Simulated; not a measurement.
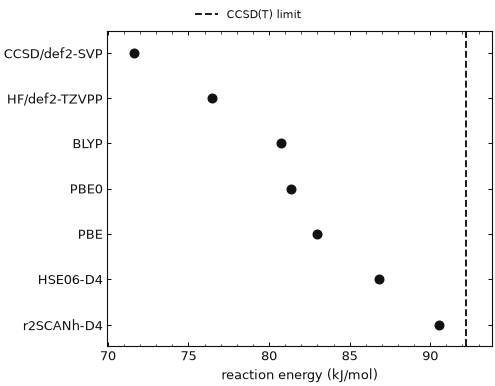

Electronic reaction energy of SnH₂OBr₂ ([OH][SnH]([Br])[Br]) + H₂ ([H][H]) → SnH₃OBr ([OH][SnH2][Br]) + HBr (Br) (SMILES in brackets) at several levels (functionals in def2-TZVPP unless a basis is named), isolated molecules at PBE0-D4 triple-zeta geometries, minima by their frequencies, no zero-point or thermal terms. The line is frozen-core CCSD(T) at the basis limit (MP2 extrapolated from triple and quadruple zeta, plus CCSD(T) less MP2 in a smaller set). No dispersion term is added to BLYP, PBE0 and PBE. The distance of CCSD/def2-SVP to the limit includes basis error. Core potentials past Kr. The limit lies 12.4 kJ/mol from CCSD(T)/def2-TZVPP, so the line itself is uncertain by a part of that.

### Which level comes closest to the line (CCSD(T) limit), and which misses most?

Closest r2SCANh-D4 (90.6 kJ/mol), against 92.2 kJ/mol; farthest CCSD/def2-SVP (71.6 kJ/mol).

### Give the values.

| level | kJ/mol | less CCSD(T) limit |
| --- | --- | --- |
| CCSD/def2-SVP | 71.6 | −20.6 |
| HF/def2-TZVPP | 76.4 | −15.7 |
| BLYP | 80.7 | −11.5 |
| PBE0 | 81.4 | −10.8 |
| PBE | 83.0 | −9.2 |
| HSE06-D4 | 86.8 | −5.4 |
| r2SCANh-D4 | 90.6 | −1.6 |
| CCSD(T) limit | 92.2 | 0.0 |

Caveats: no scalar relativity up to krypton; outer-core shells are correlated without core-valence functions, which makes the correlated values less sure; spin-orbit coupling is left out, and with Sn it can shift these values.
